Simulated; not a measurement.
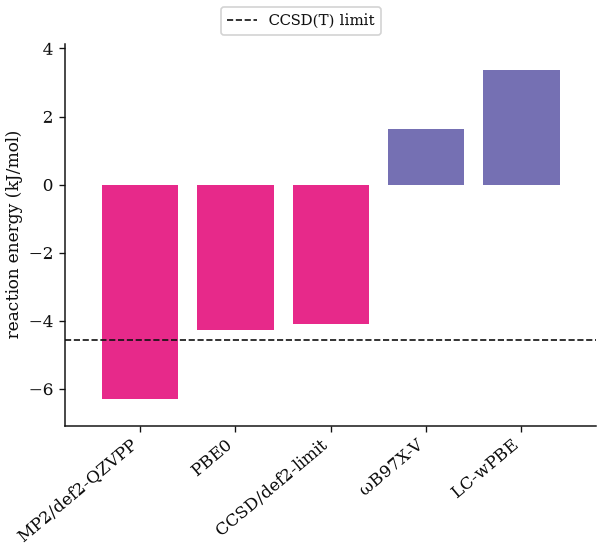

Electronic reaction energy of GeClF ([F][Ge][Cl]) [singlet] + GeH₃SOF ([OH][GeH]([F])[SH]) → GeHSCl ([SH][Ge][Cl]) [singlet] + GeH₂OF₂ ([OH][GeH]([F])[F]) (SMILES in brackets) at several levels (functionals in def2-TZVPP unless a basis is named), isolated molecules at PBE0-D4 triple-zeta geometries, minima by their frequencies, no zero-point or thermal terms. The line is frozen-core CCSD(T) at the basis limit (MP2 extrapolated from triple and quadruple zeta, plus CCSD(T) less MP2 in a smaller set). No dispersion term is added to PBE0 and LC-wPBE. The distance of MP2/def2-QZVPP to the limit includes basis error.

### What do zero-point energy and temperature add?

Zero-point change 0.9 kJ/mol; at 298.15 K and 1 bar the CCSD(T) limit plus thermal terms gives an enthalpy of reaction of −4.1 and a free energy of −3.0 kJ/mol (harmonic PBE0-D4 modes, ideal gas).

### Give the values.

```tsv
level	kJ/mol	less CCSD(T) limit
MP2/def2-QZVPP	−6.3	−1.7
PBE0	−4.3	0.3
CCSD/def2-limit	−4.1	0.5
ωB97X-V	1.6	6.2
LC-wPBE	3.4	7.9
CCSD(T) limit	−4.6	0.0
```

Known limits of this run: no scalar relativity up to krypton; outer-core shells are correlated without core-valence functions, which makes the correlated values less sure.
